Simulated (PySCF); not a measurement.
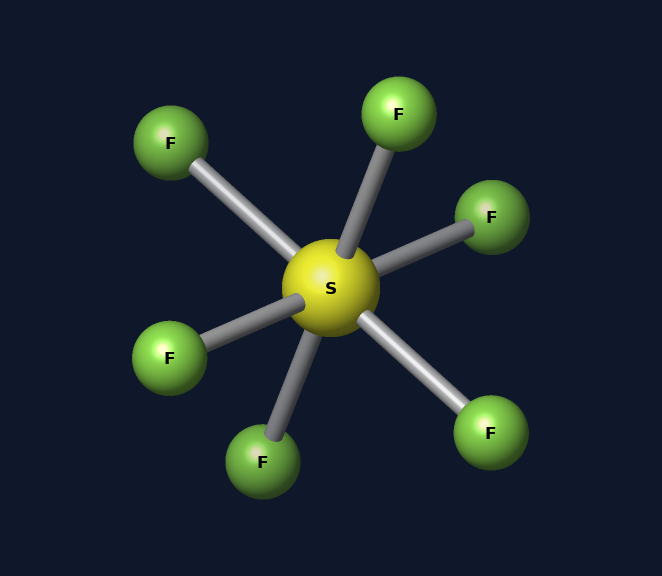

Figure made from data computed with PySCF.

A ball-and-stick model of a molecule.

**What is the molecular formula?**

SF₆, 7 atoms: 1 sulfur and 6 fluorine.

**How many sets of symmetry-equivalent atoms are there?**

2: 6 F, 1 S.

**Write the SMILES.**

FS(F)(F)(F)(F)F

**Describe its rings.**

It has no ring.

Cost: the PBE0-D3(BJ)/def2-SVP geometry optimisation behind this (7 atoms in its input) took 36 s on one thread (processor not recorded).
